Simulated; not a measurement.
# Relaxation around a Na interstitial in InP

A Na interstitial in InP, a crystal with space group F4̄3m: neutral, in a supercell of 55 atoms whose total spin moment was set to 1 μB. The atoms were relaxed with r²SCAN.

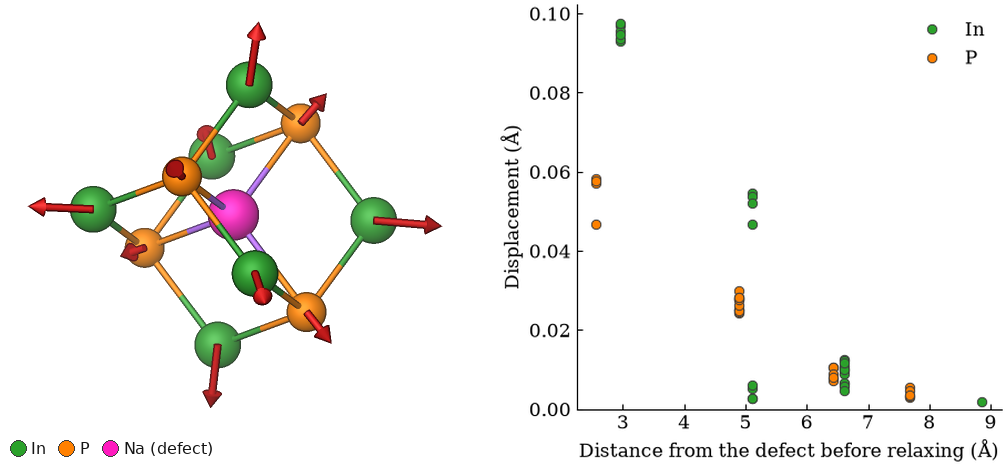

Left: the surroundings of the defect before relaxing, with arrows 15 times as long as the displacements. Right: how far each other atom moves.

The nearest neighbours of the Na atom are four P. Their distance from it grows from 2.56 to 2.61 Å on average. The largest displacement of another atom is 0.10 Å; beyond 6.3 Å, half the shortest distance between a defect and its periodic image, no atom moves by more than 0.02 Å.

Run time: 25 min on 4 threads of Arm Neoverse V1, shared host (relaxation of atoms, r2SCAN, spin-polarised, NaIn27P27, 55 atoms, k-mesh 2×2×2, cutoff 500 eV).
